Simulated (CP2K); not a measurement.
**doublet GeO+: a chain of runs**

We compute a single-point energy (doublet GeO+, RPA@PBE/ccGRB-T), then the energy (singlet GeO, RPA@PBE/ccGRB-T), then a single-point energy (doublet GeO+, RPA@PBE/ccGRB-T), then a single-point energy (singlet GeO, RPA@PBE/ccGRB-T), then a single-point energy (doublet GeO+, RPA@PBE/ccGRB-T) of GeO. The setting varied is the integral approximation. 

The results are computed with CP2K 2026.2.

2 further runs of the same task are left out: 2 for a known fault of the program. Runs told in other sessions of the task aren't counted.

**1. Starting point**

GeO+ has 2 atoms, charge +1, and is taken as a doublet. As SMILES of the parent species, `[O]=[Ge]`. Geometry: a GFN2-xTB relaxation, a rough one for these elements and not checked as a minimum. That shape belongs to the parent species and isn't relaxed for this state.

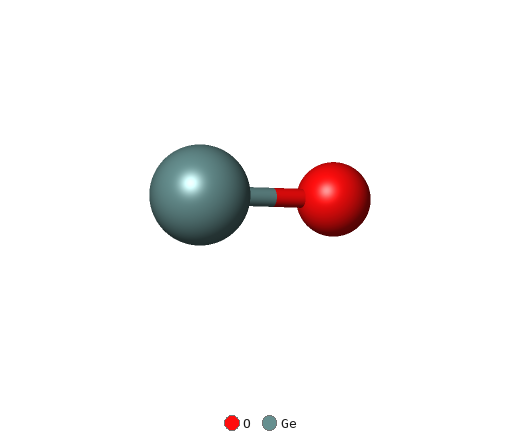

The structure, seen from a chosen angle (oxygen red, germanium teal).

**2. A single-point energy at RPA@PBE/ccGRB-T (density fitting, core potential, minimax 1, quadrature points 10) (run 1)**

molecule.inp

```
&GLOBAL
    PROJECT molecule
    RUN_TYPE ENERGY
    PRINT_LEVEL MEDIUM
&END GLOBAL

&FORCE_EVAL
    METHOD QUICKSTEP
    &DFT
        BASIS_SET_FILE_NAME BASIS_ccGRB_UZH
        POTENTIAL_FILE_NAME POTENTIAL_UZH
        AUTO_BASIS RI_AUX SMALL
        SORT_BASIS EXP
        CHARGE 1
        MULTIPLICITY 2
        LSD T
        &QS
            METHOD GPW
            EPS_DEFAULT 1.0E-10
        &END QS
        # real-space grids
        &MGRID
            CUTOFF 400
            REL_CUTOFF 50
            NGRIDS 4
        &END MGRID
        # no periodic images
        &POISSON
            PERIODIC NONE
            POISSON_SOLVER WAVELET
        &END POISSON
        # self-consistent field
        &SCF
            SCF_GUESS ATOMIC
            EPS_SCF 1.0E-06
            MAX_SCF 40
            &OT
                MINIMIZER DIIS
                PRECONDITIONER FULL_ALL
            &END OT
            &OUTER_SCF
                EPS_SCF 1.0E-06
                MAX_SCF 10
            &END OUTER_SCF
        &END SCF
        &XC
            &XC_FUNCTIONAL PBE
            &END XC_FUNCTIONAL
            # correlation from orbitals
            &WF_CORRELATION
                &RI_RPA
                    QUADRATURE_POINTS 10
                    MINIMAX_QUADRATURE T
                    # exact exchange
                    &HF
                        FRACTION 1
                        &SCREENING
                            EPS_SCHWARZ 1.0E-09
                        &END SCREENING
                        &MEMORY
                            MAX_MEMORY 1750
                        &END MEMORY
                    &END HF
                &END RI_RPA
                MEMORY 1500
                &INTEGRALS
                    ERI_METHOD OS
                &END INTEGRALS
                &LOW_SCALING
                &END LOW_SCALING
            &END WF_CORRELATION
        &END XC
        # extra output
        &PRINT
            &MOMENTS
                PERIODIC F
                REFERENCE COM
                MAX_MOMENT 1
            &END MOMENTS
            &MO_CUBES
                NLUMO 3
                NHOMO -1
                WRITE_CUBE F
            &END MO_CUBES
            &HIRSHFELD OFF
            &END HIRSHFELD
        &END PRINT
    &END DFT
    &SUBSYS
        &CELL
            ABC 8.6 8.6 8.6
            PERIODIC NONE
        &END CELL
        &COORD
            O      4.300000     4.300000     3.511755
            Ge     4.300000     4.300000     5.088245
        &END COORD
        &KIND O
            BASIS_SET ccGRB-T-q6
            POTENTIAL GTH-PBE-q6
        &END KIND
        &KIND Ge
            BASIS_SET ccGRB-T-q4
            POTENTIAL GTH-PBE-q4
        &END KIND
    &END SUBSYS
&END FORCE_EVAL
```

Command:

```
$ OMP_NUM_THREADS=2 cp2k.psmp molecule.inp > molecule.out
```

Output:

```text
CP2K| version string:                                       CP2K version 2026.2
[...]
 GLOBAL| Method name                                                        CP2K
[...]
 GLOBAL| Run type                                                         ENERGY
[...]
 DFT| Spin unrestricted (spin-polarized) Kohn-Sham calculation               UKS
 DFT| Multiplicity                                                             2
[...]
 DFT| Charge                                                                   1
[...]
 FUNCTIONAL| PBE:
 QS| Method:                                                                 GPW
[...]
 QS| Density cutoff [a.u.]:                                                200.0
[...]
 QS| Relative density cutoff [a.u.]:                                        25.0
[...]
                             - Atoms:                                          2
[...]
                             - Spherical basis functions:                     58
[...]
 Number of electrons:                                                          5
[...]
     1 OT DIIS     0.15E+00    1.3     0.11347566       -18.4749849873 -1.85E+01
[...]
     8 OT DIIS     0.15E+00    1.3     0.00000074       -19.5021235129 -1.98E-10
  *** SCF run converged in     8 steps ***
[...]
  Overlap energy of the core charge distribution:               0.00000410962273
  Self energy of the core charge distribution:                -49.89317694258566
  Core Hamiltonian energy:                                     13.36855443619961
  Hartree energy:                                              21.29938802152763
  Exchange-correlation energy:                                 -4.27689313771207
  Total energy:                                               -19.50212351294776
[...]
 HOMO - LUMO gap [eV] :    1.190449
[...]
 ENERGY| Total FORCE_EVAL ( QS ) energy [hartree]            -19.572159901437104
[...]
```

Wall time 61 s (2 threads of Intel Xeon Platinum 8488C (Sapphire Rapids), shared host); peak memory 0.92 GiB.

**3. Singlet neutral GeO: a single-point energy at RPA@PBE/ccGRB-T (density fitting, core potential, minimax 1, quadrature points 10) (run 2)**

qs.inp

```
&GLOBAL
    PROJECT_NAME qs
    RUN_TYPE ENERGY
    PRINT_LEVEL MEDIUM
&END GLOBAL
&FORCE_EVAL
    METHOD Quickstep
    &DFT
        BASIS_SET_FILE_NAME BASIS_ccGRB_UZH
        POTENTIAL_FILE_NAME POTENTIAL_UZH
        AUTO_BASIS RI_AUX MEDIUM
        SORT_BASIS EXP
        &QS
            METHOD GPW
            EPS_DEFAULT 1.0E-10
        &END QS
        &MGRID
            CUTOFF 400
            REL_CUTOFF 50
            NGRIDS 4
        &END MGRID
        &POISSON
            PERIODIC NONE
            POISSON_SOLVER WAVELET
        &END POISSON
        &SCF
            SCF_GUESS ATOMIC
            EPS_SCF 1.0E-06
            MAX_SCF 50
            &OT
                MINIMIZER DIIS
                PRECONDITIONER FULL_ALL
            &END OT
            &OUTER_SCF
                EPS_SCF 1.0E-06
                MAX_SCF 5
            &END OUTER_SCF
        &END SCF
        &XC
            &XC_FUNCTIONAL PBE
            &END XC_FUNCTIONAL
            &WF_CORRELATION
                &RI_RPA
                    QUADRATURE_POINTS 10
                    MINIMAX_QUADRATURE T
                    &HF
                        FRACTION 1
                        &SCREENING
                            EPS_SCHWARZ 1.0E-09
                        &END SCREENING
                        &MEMORY
                            MAX_MEMORY 1750
                        &END MEMORY
                    &END HF
                &END RI_RPA
                MEMORY 1500
                &INTEGRALS
                    ERI_METHOD OS
                &END INTEGRALS
                &LOW_SCALING
                &END LOW_SCALING
            &END WF_CORRELATION
        &END XC
        &PRINT
            &MOMENTS
                PERIODIC F
                REFERENCE COM
                MAX_MOMENT 1
            &END MOMENTS
            &MO_CUBES
                NLUMO 1
                NHOMO -1
                WRITE_CUBE F
            &END MO_CUBES
            &HIRSHFELD OFF
            &END HIRSHFELD
        &END PRINT
    &END DFT
    &SUBSYS
        &CELL
            ABC 8.6 8.6 8.6
            PERIODIC NONE
        &END CELL
        &COORD
            O      4.300000     4.300000     3.511755
            Ge     4.300000     4.300000     5.088245
        &END COORD
        &KIND O
            BASIS_SET ccGRB-T-q6
            POTENTIAL GTH-PBE-q6
        &END KIND
        &KIND Ge
            BASIS_SET ccGRB-T-q4
            POTENTIAL GTH-PBE-q4
        &END KIND
    &END SUBSYS
&END FORCE_EVAL
```

Command:

```
$ OMP_NUM_THREADS=2 cp2k.psmp -i qs.inp > qs.out 2>&1
```

Output:

```text
CP2K| version string:                                       CP2K version 2026.2
[...]
 GLOBAL| Method name                                                        CP2K
[...]
 GLOBAL| Run type                                                         ENERGY
[...]
 DFT| Spin restricted Kohn-Sham (RKS) calculation                            RKS
 DFT| Multiplicity                                                             1
[...]
 DFT| Charge                                                                   0
[...]
 FUNCTIONAL| PBE:
 QS| Method:                                                                 GPW
[...]
 QS| Density cutoff [a.u.]:                                                200.0
[...]
 QS| Relative density cutoff [a.u.]:                                        25.0
[...]
                             - Atoms:                                          2
[...]
                             - Spherical basis functions:                     58
[...]
 Number of electrons:                                                         10
[...]
     1 OT DIIS     0.15E+00    1.2     0.20247103       -18.7326596623 -1.87E+01
[...]
     6 OT DIIS     0.15E+00    0.8     0.00000026       -19.9016605169 -2.93E-11
  *** SCF run converged in     6 steps ***
[...]
  Overlap energy of the core charge distribution:               0.00000410962273
  Self energy of the core charge distribution:                -49.89317694258566
  Core Hamiltonian energy:                                     13.69352942378018
  Hartree energy:                                              20.86788305267005
  Exchange-correlation energy:                                 -4.56990016037583
  Total energy:                                               -19.90166051688854
[...]
 HOMO - LUMO gap [eV] :    4.499710
[...]
 ENERGY| Total FORCE_EVAL ( QS ) energy [hartree]            -19.974658462877233
[...]
```

Wall time 89 s (2 threads of Intel Xeon Platinum 8488C (Sapphire Rapids), shared host); peak memory 0.77 GiB.

Runs 3 to 4 aren't shown in full; the table further down has their settings and results.

**4. A single-point energy at RPA@PBE/ccGRB-T (density fitting, core potential, minimax 1, quadrature points 10) (run 5)**

calc.inp

```
&FORCE_EVAL
    METHOD QS
    &DFT
        BASIS_SET_FILE_NAME BASIS_ccGRB_UZH
        POTENTIAL_FILE_NAME POTENTIAL_UZH
        AUTO_BASIS RI_AUX LARGE
        SORT_BASIS EXP
        CHARGE 1
        MULTIPLICITY 2
        UNRESTRICTED_KOHN_SHAM T
        # Quickstep
        &QS
            METHOD GPW
            EPS_DEFAULT 1.0E-10
        &END
        # real-space grids
        &MGRID
            CUTOFF 400
            REL_CUTOFF 50
            NGRIDS 4
        &END
        # no periodic images
        &POISSON
            PERIODIC NONE
            POISSON_SOLVER WAVELET
        &END
        &SCF
            SCF_GUESS ATOMIC
            EPS_SCF 1.0E-06
            MAX_SCF 40
            &OT
                MINIMIZER DIIS
                PRECONDITIONER FULL_ALL
            &END
            &OUTER_SCF
                EPS_SCF 1.0E-06
                MAX_SCF 10
            &END
        &END
        # functional
        &XC
            &XC_FUNCTIONAL PBE
            &END
            # correlation from orbitals
            &WF_CORRELATION
                &RI_RPA
                    QUADRATURE_POINTS 10
                    MINIMAX_QUADRATURE T
                    &HF
                        FRACTION 1
                        &SCREENING
                            EPS_SCHWARZ 1.0E-09
                        &END
                        &MEMORY
                            MAX_MEMORY 1750
                        &END
                    &END
                &END
                MEMORY 1500
                &INTEGRALS
                    ERI_METHOD OS
                &END
                &LOW_SCALING
                &END
            &END
        &END
        # extra output
        &PRINT
            &MOMENTS
                PERIODIC F
                REFERENCE COM
                MAX_MOMENT 1
            &END
            &MO_CUBES
                NLUMO 3
                NHOMO -1
                WRITE_CUBE F
            &END
            &HIRSHFELD OFF
            &END
        &END
    &END
    &SUBSYS
        &CELL
            ABC 8.6 8.6 8.6
            PERIODIC NONE
        &END
        &COORD
            O      4.300000     4.300000     3.511755
            Ge     4.300000     4.300000     5.088245
        &END
        &KIND O
            BASIS_SET ccGRB-T-q6
            POTENTIAL GTH-PBE-q6
        &END
        &KIND Ge
            BASIS_SET ccGRB-T-q4
            POTENTIAL GTH-PBE-q4
        &END
    &END
&END

&GLOBAL
    PROJECT calc
    RUN_TYPE ENERGY
    PRINT_LEVEL MEDIUM
&END
```

Command:

```
$ OMP_NUM_THREADS=2 cp2k.psmp -i calc.inp > calc.out 2>&1
```

Output:

```text
CP2K| version string:                                       CP2K version 2026.2
[...]
 GLOBAL| Method name                                                        CP2K
[...]
 GLOBAL| Run type                                                         ENERGY
[...]
 DFT| Spin unrestricted (spin-polarized) Kohn-Sham calculation               UKS
 DFT| Multiplicity                                                             2
[...]
 DFT| Charge                                                                   1
[...]
 FUNCTIONAL| PBE:
 QS| Method:                                                                 GPW
[...]
 QS| Density cutoff [a.u.]:                                                200.0
[...]
 QS| Relative density cutoff [a.u.]:                                        25.0
[...]
                             - Atoms:                                          2
[...]
                             - Spherical basis functions:                     58
[...]
 Number of electrons:                                                          5
[...]
     1 OT DIIS     0.15E+00    1.6     0.11347566       -18.4749849873 -1.85E+01
[...]
     8 OT DIIS     0.15E+00    1.2     0.00000074       -19.5021235129 -1.98E-10
  *** SCF run converged in     8 steps ***
[...]
  Overlap energy of the core charge distribution:               0.00000410962273
  Self energy of the core charge distribution:                -49.89317694258566
  Core Hamiltonian energy:                                     13.36855443619960
  Hartree energy:                                              21.29938802152740
  Exchange-correlation energy:                                 -4.27689313771176
  Total energy:                                               -19.50212351294769
[...]
 HOMO - LUMO gap [eV] :    1.190449
[...]
 ENERGY| Total FORCE_EVAL ( QS ) energy [hartree]            -19.572229574353528
[...]
```

It took 61 s on 2 threads of Intel Xeon Platinum 8488C (Sapphire Rapids), shared host; peak memory 0.92 GiB.

**5. Overview of the runs**

| run | integral approximation | iteration cap | partner | energy (Eh) | HOMO energy (eV) | LUMO energy (eV) | correlation energy (mEh) | wall time |
| --- | --- | --- | --- | --- | --- | --- | --- | --- |
| 1 | SMALL | 40 | cation | -19.572160 | -15.84 | -14.65 | -474.3 | 61 s |
| 2 | MEDIUM | 50 | base | -19.974658 | -7.05 | -2.55 | -509.6 | 89 s |
| 3 | MEDIUM | 40 | cation | -19.572160 | -15.84 | -14.65 | -474.3 | 67 s |
| 4 | LARGE | 50 | base | -19.974719 | -7.05 | -2.55 | -509.6 | 83 s |
| 5 | LARGE | 40 | cation | -19.572230 | -15.84 | -14.65 | -474.3 | 61 s |

**6. Results**

| quantity | value |
| --- | --- |
| run 5, RPA@PBE/ccGRB-T: total energy | -19.57223 Eh |
| run 5, RPA@PBE/ccGRB-T: HOMO energy (PBE Kohn–Sham orbitals) (highest over α and β) | -15.84 eV |
| run 5, RPA@PBE/ccGRB-T: LUMO energy (PBE Kohn–Sham orbitals) (lowest over α and β) | -14.65 eV |
| run 5, RPA@PBE/ccGRB-T: RPA correlation energy | -474.3 mEh |
| run 5, RPA@PBE/ccGRB-T: ⟨S²⟩ of the reference determinant | 0.757 |

All runs together took 6 min, the longest 89 s.
